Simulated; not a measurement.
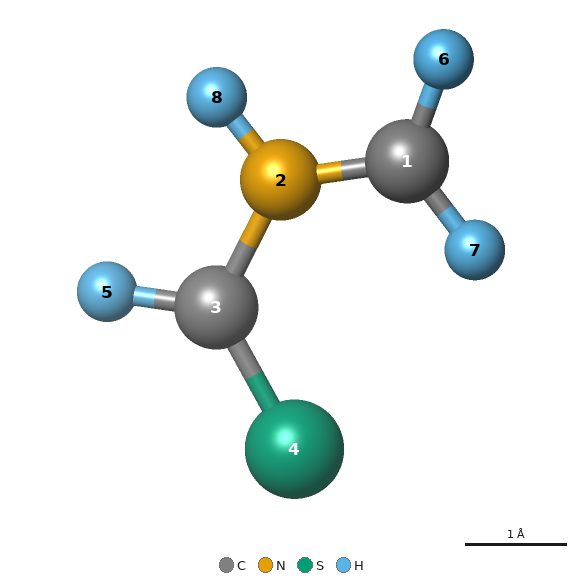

The atoms are numbered. State: charge +1, singlet. Computed geometry: PBE-D4/def2-SVP optimisation. No frequency run is at hand to confirm it as a minimum.

Question: How are the neighbours of atom 1 arranged?

Answer: C1 has 3 neighbours (N2 at 1.29, H6 at 1.10, H7 at 1.11 Å); the arrangement is trigonal planar.

Question: How are the neighbours of atom 2 arranged?

Answer: N2 has 3 neighbours (C1 at 1.29, C3 at 1.46, H8 at 1.04 Å); the arrangement is trigonal planar.

Question: Describe the coordination of atom 3.

Answer: C3 has 3 neighbours (N2 at 1.46, S4 at 1.61, H5 at 1.11 Å); the arrangement is trigonal planar.

Question: What is the dihedral angle C1–N2–C3–S4?

Answer: 0° in size, that is syn (eclipsed).

Run time: the calculation behind this (8 atoms in its input) took 46 s (wall time) on 2 threads of Arm Neoverse N1. The host was shared with other jobs. The program was a development build.
